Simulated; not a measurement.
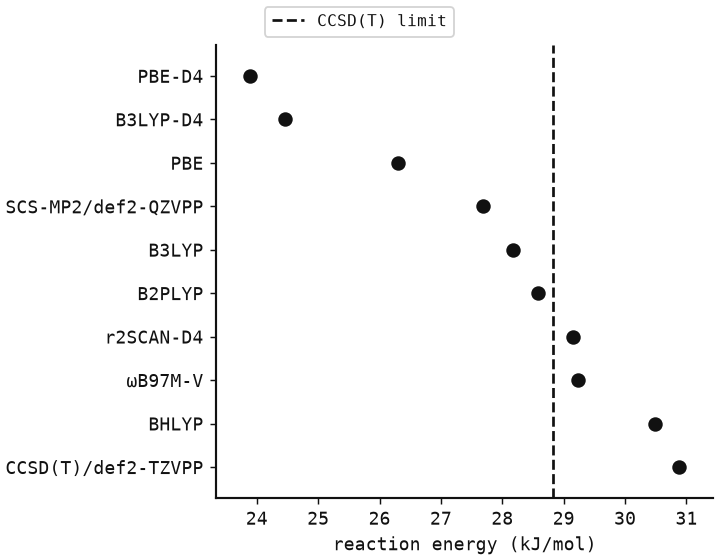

Electronic reaction energy of C₂H₅FS (CC(F)S) + CH₆S₂Si (C[SiH](S)S) → C₂H₈S₂Si (CS[SiH](C)S) + CH₃FS (FCS) (SMILES in brackets) at several levels (functionals in def2-TZVPP unless a basis is named), isolated molecules at PBE0-D4 triple-zeta geometries, minima by their frequencies, no zero-point or thermal terms. The line is frozen-core CCSD(T) at the basis limit (MP2 extrapolated from triple and quadruple zeta, plus CCSD(T) less MP2 in a smaller set). B2PLYP holds a correlation term that converges slowly with the basis, so part of the distance to the limit is basis error. No dispersion term is added to PBE, B3LYP, B2PLYP and BHLYP. The distance of SCS-MP2/def2-QZVPP and CCSD(T)/def2-TZVPP to the limit includes basis error.

What do zero-point energy and temperature add?

Answer. Zero-point change 5.2 kJ/mol; at 298.15 K and 1 bar the CCSD(T) limit plus thermal terms gives an enthalpy of reaction of 34.8 and a free energy of 32.7 kJ/mol (harmonic PBE0-D4 modes, ideal gas).

Which level comes closest to the line (CCSD(T) limit), and which misses most?

Answer. Closest B2PLYP (28.6 kJ/mol), against 28.8 kJ/mol; farthest PBE-D4 (23.9 kJ/mol).

Note: one conformer of each flexible molecule.
